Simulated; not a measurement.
The compound is VO2 (1T sheet).

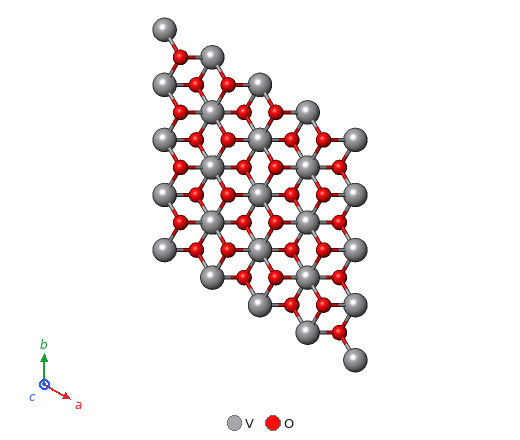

The structure (vanadium grey, oxygen red). 4×4×1 cells are drawn. Some periodic images of atoms are drawn too.

The cell holds 3 atoms: 1 V and 2 O. Its edges and angles: a = 2.785 Å, b = 2.785 Å, c = 28.557 Å, α = 90.0°, β = 90.0°, γ = 120.0°. Vacuum lies along c.

```
V O
1.0
     1.96920   -1.96920    0.00000
    -1.96920    0.00000   -1.96920
    16.48761   16.48761  -16.48761
V O
1 2
Direct
  0.00000 0.00000 0.32179
  0.33333 0.66667 0.35744
  0.66667 0.33333 0.28613
```

The structure was relaxed with LDA. The structure was generated from a model, not taken from a measurement. The runs that relaxed it are not among those shown. The program's search for lower electronic states was switched off, so nothing shows that the state found is the lowest. PAW set soft_2, made with PBE.

A constrained-RPA run (non-magnetic LDA; V t2g, bands v1 to c2, 6×6×1 mesh, medium accuracy) builds 3 functions on bands 1.8 eV wide, with 1.0 electrons in the window. The bare on-site interaction is 16.2 eV and the bare J 0.56 eV.

**Question.** What U and J survive the screening?

On the V t2g shell, U = 4.23 eV (26 % of the bare value), U′ = 3.38 eV, J = 0.41 eV.

The parent state is non-magnetic and the interaction static (zero frequency); U depends on the window and the orbitals, so it belongs to this model alone.

Run time: 19 s on 8 threads of Arm Neoverse V2, shared host (SCF and constrained RPA, LDA, VO2, 3 atoms, k-mesh 9×9×1, cutoff 420 eV, screening k-mesh 6×6×1).

[Paths, hosts, dates, memory and timing lines, banners, echoed tables and standing remarks are left out of the program output.]

[Logs are printed without paths, hosts, clocks, repeated set-up lines and the standing remarks that a program may print on its own settings, such as how far it seeks lower states.]

[Runs of the session that timed out or met a known fault of the program may be left out.]

[Hosts, paths, dates, database ids (printed as entryN), source tags and the programs' standing remarks are cut or masked in the printed files.]
